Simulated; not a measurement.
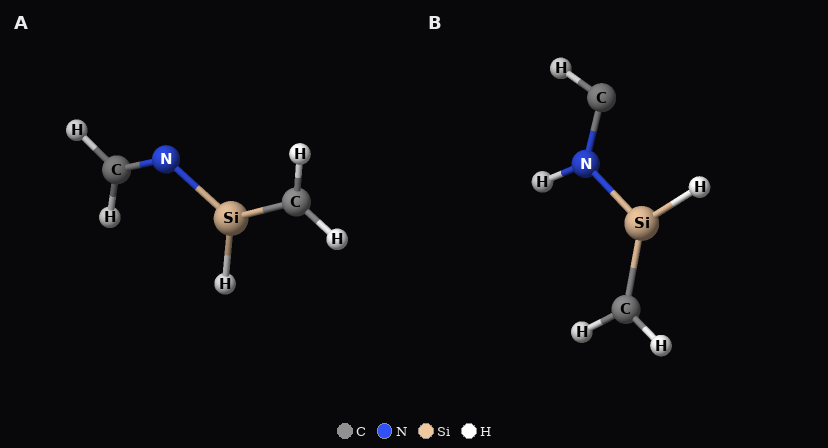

2 stationary structures of one formula. Geometries: PBE0-D4/def2-TZVP. Electronic energies: RHF-CCSD(T) (frozen core)/def2-TZVPP, without zero-point energy. No frequency run is at hand to confirm each as a minimum. Each is one conformer, not always the lowest.

Rank them by energy, lowest first.

A is lowest; B lies 1.594 eV above it.

Give E(B) − E(A) in eV at these levels too: B3LYP-D4/def2-TZVPP; ωB97M-V/def2-TZVPP; PBE-D4/def2-TZVPP; RHF-CCSD(T) (frozen core)/def2-TZVPP; r2SCAN-D4/def2-TZVPP; PBE0-D4/def2-TZVPP; PBE0-D4/def2-TZVP.

```
                               level  E(B) − E(A) (eV)
                 B3LYP-D4/def2-TZVPP            +1.614
                  ωB97M-V/def2-TZVPP            +1.508
                   PBE-D4/def2-TZVPP            +1.665
RHF-CCSD(T) (frozen core)/def2-TZVPP            +1.594
                r2SCAN-D4/def2-TZVPP            +1.666
                  PBE0-D4/def2-TZVPP            +1.613
                   PBE0-D4/def2-TZVP            +1.629
```

Run times: 14 timed runs behind this (inputs of 9 atoms) took 2.3 to 73 s of wall time each (median 4.9 s), on 2 threads of Arm Neoverse V1. The hosts were shared with other jobs. The program was a development build.
